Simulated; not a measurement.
# C2H4ClSi (SMILES C=C[SiH]Cl): UB3LYP/6-31G(d) (Cartesian functions)

What is the vertical doublet–quartet gap of C2H4ClSi at UB3LYP/6-31G* (Cartesian functions)? 

The calculation is run with an electronic-structure code.

57 further runs of the same task are left out: 57 set aside as unsound or not needed.

### Step 1. The system as given

The species is C2H4ClSi (8 atoms), meant as a doublet with charge 0. As SMILES, `C=C[SiH]Cl`. The shape is that of a PBE0-D4/def2-TZVP optimisation.

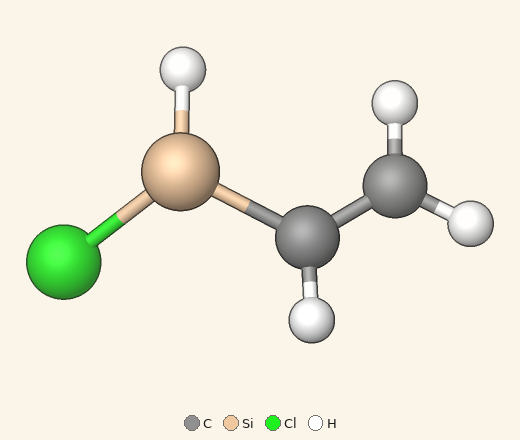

Viewed from a chosen angle; carbon grey, silicon light orange, chlorine green, hydrogen white.

### Step 2. A single-point energy at UB3LYP/6-31G(d) (Cartesian functions)

Input file run.yaml:

```yaml
crystal:
  periodic: [false, false, false]
  atoms:
    - {symbol: C, position_ang: [0.647000, 1.027000, -0.659700]}
    - {symbol: C, position_ang: [0.628500, -0.066700, 0.105400]}
    - {symbol: Si, position_ang: [-0.903600, -0.642600, 0.947100]}
    - {symbol: Cl, position_ang: [-1.031600, -2.697900, 0.941300]}
    - {symbol: H, position_ang: [-0.256900, 1.588200, -0.880600]}
    - {symbol: H, position_ang: [1.563900, 1.404900, -1.102500]}
    - {symbol: H, position_ang: [1.561300, -0.591000, 0.301600]}
    - {symbol: H, position_ang: [-2.116300, -0.079100, 0.291500]}
basis:
  gaussian: {orbitals: "6-31G*"}
magnetization: {spin_polarized: true, initial_magnetization: 1}
hamiltonian: {xc: {name: B3LYP}}
accuracy: high
output: {orbitals: {seedname: orbitals}}
```

The run is started by

```bash
$ dft run run.yaml --threads 1 --pin off --max-ram 3480MiB --events-out events.jsonl --progress --plain --runs-dir runs
```

The program printed:

```text
Warning: RAYON_NUM_THREADS=1 ignored (pool sized by the plan → 1); use --threads N
Functional definition: B3LYP
  name "B3LYP"
  parameter a0 = 0.2
  parameter ax = 0.72
  parameter ac = 0.81
  exchange = (1 - a0 - ax)*slater_x + ax*b88_x + a0*exact_x
  correlation = (1 - ac)*vwn_rpa_c + ac*lyp_c
1662 factors; integrals over basis functions are off by at most 5.9e-9 eV
mean field evaluation 1: about -22532.0535 eV, gradient 3.5e1 eV
mean field evaluation 2: about -22514.1495 eV, gradient 5.9e1 eV
mean field evaluation 4: about -22538.5879 eV, gradient 4.7e0 eV
mean field evaluation 8: about -22538.8328 eV, gradient 6.1e-1 eV
mean field evaluation 16: about -22538.8362 eV, gradient 1.3e-3 eV
mean field -22538.83615561 eV, -828.2869513469 hartree, gradient 6.6e-8 eV, S^2 0.755348; 0 other end points of the search recorded, 0 dependent functions left out
reference -22538.83619324 eV, -828.2869527297 hartree; 24, 23 occupied and 52, 53 virtual orbitals, 1662 factors
Total energy: -22538.83619324 eV, -828.2869527297 hartree
```

It took 9 s on 1 thread of Intel Xeon Platinum 8488C (Sapphire Rapids), shared host; peak memory 0.36 GiB.

### Step 3. The quartet

Input file molecule.yaml:

```yaml
basis:
  gaussian: {orbitals: "6-31G*"}
crystal:
  periodic: [false, false, false]
  atoms:
    - {symbol: C, position_ang: [0.647000, 1.027000, -0.659700]}
    - {symbol: C, position_ang: [0.628500, -0.066700, 0.105400]}
    - {symbol: Si, position_ang: [-0.903600, -0.642600, 0.947100]}
    - {symbol: Cl, position_ang: [-1.031600, -2.697900, 0.941300]}
    - {symbol: H, position_ang: [-0.256900, 1.588200, -0.880600]}
    - {symbol: H, position_ang: [1.563900, 1.404900, -1.102500]}
    - {symbol: H, position_ang: [1.561300, -0.591000, 0.301600]}
    - {symbol: H, position_ang: [-2.116300, -0.079100, 0.291500]}
magnetization: {spin_polarized: true, initial_magnetization: 3}
accuracy: high
output: {orbitals: {seedname: orbitals}}
hamiltonian: {xc: {name: B3LYP}}
```

The run is started by

```bash
$ dft run molecule.yaml --threads 1 --pin off --max-ram 3480MiB --events-out events.jsonl --progress --plain --runs-dir runs
```

The program printed:

```text
Warning: RAYON_NUM_THREADS=1 ignored (pool sized by the plan → 1); use --threads N
Functional definition: B3LYP
  name "B3LYP"
  parameter a0 = 0.2
  parameter ax = 0.72
  parameter ac = 0.81
  exchange = (1 - a0 - ax)*slater_x + ax*b88_x + a0*exact_x
  correlation = (1 - ac)*vwn_rpa_c + ac*lyp_c
1662 factors; integrals over basis functions are off by at most 5.9e-9 eV
mean field evaluation 1: about -22519.1412 eV, gradient 4.5e1 eV
mean field evaluation 2: about -22414.8361 eV, gradient 1.2e2 eV
mean field evaluation 4: about -22533.6835 eV, gradient 7.6e0 eV
mean field evaluation 8: about -22534.2221 eV, gradient 8.3e-1 eV
mean field evaluation 16: about -22534.2284 eV, gradient 1.6e-3 eV
mean field -22534.22841790 eV, -828.1176201091 hartree, gradient 7.9e-8 eV, S^2 3.756694; 0 other end points of the search recorded, 0 dependent functions left out
reference -22534.22845579 eV, -828.1176215017 hartree; 25, 22 occupied and 51, 54 virtual orbitals, 1662 factors
Total energy: -22534.22845579 eV, -828.1176215017 hartree
```

It took 9.6 s on 1 thread of Intel Xeon Platinum 8488C (Sapphire Rapids), shared host; peak memory 0.36 GiB.

### Step 4. What came out

At UB3LYP/6-31G* (Cartesian functions):

| quantity | value |
| --- | --- |
| doublet: total energy | -828.28695 Eh |
| doublet: HOMO energy (highest over α and β) | -5.64 eV |
| doublet: LUMO energy (lowest over α and β) | -2.84 eV |
| doublet: ⟨S²⟩ | 0.755 |
| quartet: total energy | -828.11762 Eh |
| quartet: HOMO energy (highest over α and β) | -3.42 eV |
| quartet: ⟨S²⟩ | 3.757 |
| vertical energy of the quartet above the doublet | 4.608 eV |

What this shows: At this shape the quartet lies 4.61 eV (106 kcal/mol) above the doublet.
